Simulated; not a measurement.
# AlH3N2 (SMILES [NH-][Al+][NH2]): what the fields show

Input

```
basis:
  gaussian:
    orbitals: def2-TZVPD
crystal:
  periodic: [false, false, false]
  atoms:
    - {symbol: Al, position_ang: [-0.340960, -0.278305, 1.646965]}
    - {symbol: N, position_ang: [-1.606439, 0.773301, 1.357438]}
    - {symbol: "N", position_ang: [0.760578, -1.643952, 1.542192]}
    - {symbol: H, position_ang: [-1.827114, 1.631976, 1.843345]}
    - {symbol: H, position_ang: [1.624124, -1.647185, 1.022250]}
    - {symbol: H, position_ang: [0.678110, -2.491182, 2.082083]}
output:
  forces: true
  orbitals: {seedname: orbitals}
hamiltonian:
  xc: pbe0
```

Run with:

```sh
dft run input.yaml --threads 2 --pin off --max-ram 4350MiB --events-out events.jsonl --progress --plain --runs-dir runs
```

Geometry: r2SCAN-D4/def2-TZVP.

Computed with an electronic-structure code, isolated molecule in a Gaussian basis; Kohn-Sham density functional theory, functional PBE0.

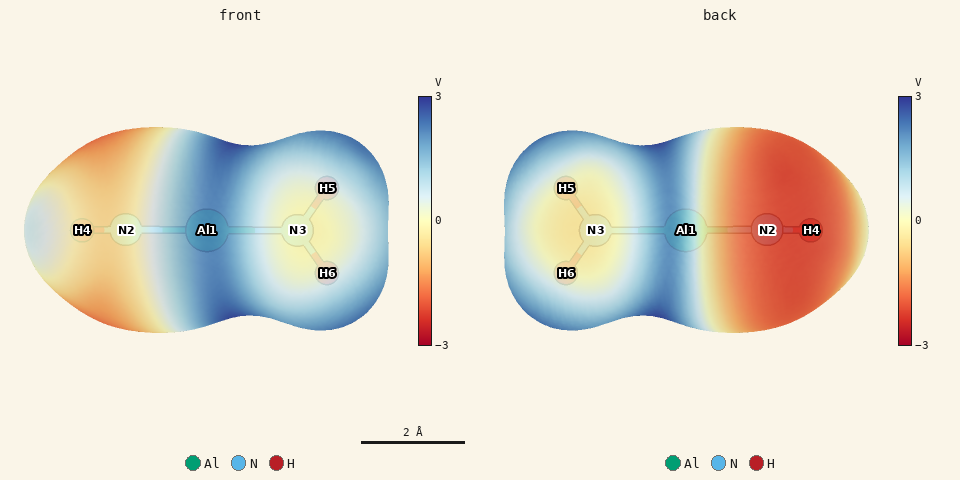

Figure 1. The electrostatic potential painted on the density surface at 0.002 e/bohr³, seen from the front and from behind; the colour scale runs from red (negative) to blue (positive).

Describe the electrostatic potential map.

Answer. The most negative region (about −2.3 V) lies over N2, the most positive (about +2.7 V) over Al1. N2 is a likely acceptor of a hydrogen bond.

What dipole moment does the calculation give?

Answer. Its dipole moment is 4.54 D.

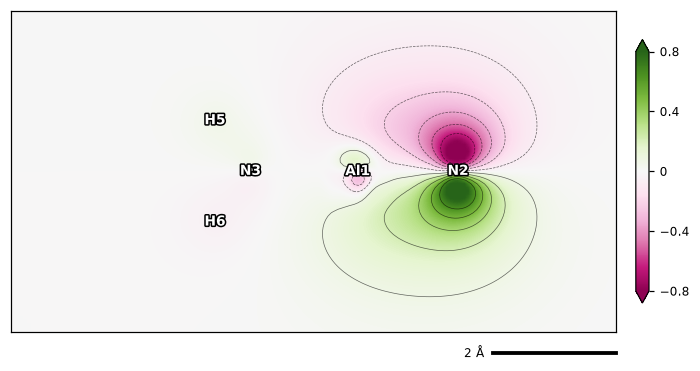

Figure 2. One frontier orbital on the plane of atoms H5, N3 and H6 (values in Å⁻³ᐟ²; the overall sign is arbitrary).

Which orbital is it: HOMO or LUMO?

Answer. The HOMO, at −6.21 eV. By Hirshfeld shares it lies mainly on N2 (about 70 %) and Al1 (about 25 %).

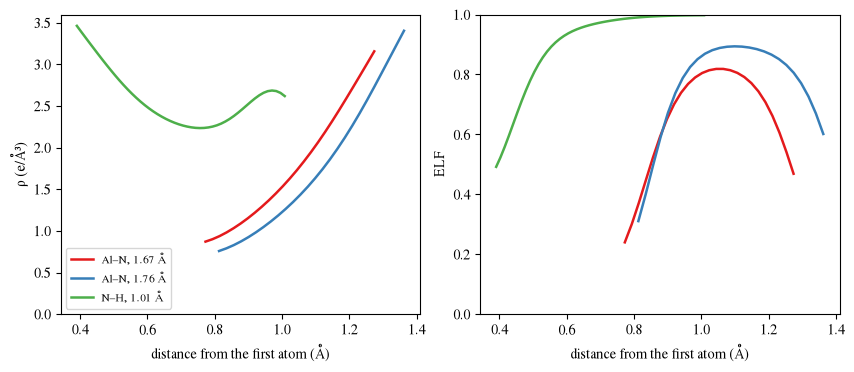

Figure 3. Total electron density and ELF along straight lines between neighbouring atoms. The curves leave out the atomic cores.

Compare the contacts.

Answer. Al–N (1.67 Å): ρ is about 0.98 e/Å³ halfway; the ELF peaks at about 0.80 in the valence shell of N, 0.6 Å from its nucleus, and is about 0.45 at the midpoint.
Al–N (1.76 Å): the density is about 0.87 e/Å³ at the midpoint; the ELF peaks at about 0.90 in the valence shell of N, 0.7 Å from its nucleus, and is about 0.60 at the midpoint.
N–H (1.01 Å): ρ is about 2.9 e/Å³ halfway; the ELF climbs to about 1 towards the hydrogen, as it does in any bond to H (an ordinary covalent bond to hydrogen).

The run behind this (6 atoms in its input) needed 1.6 s on 2 threads of Arm Neoverse V2. The host was shared with other jobs. The program was a development build.
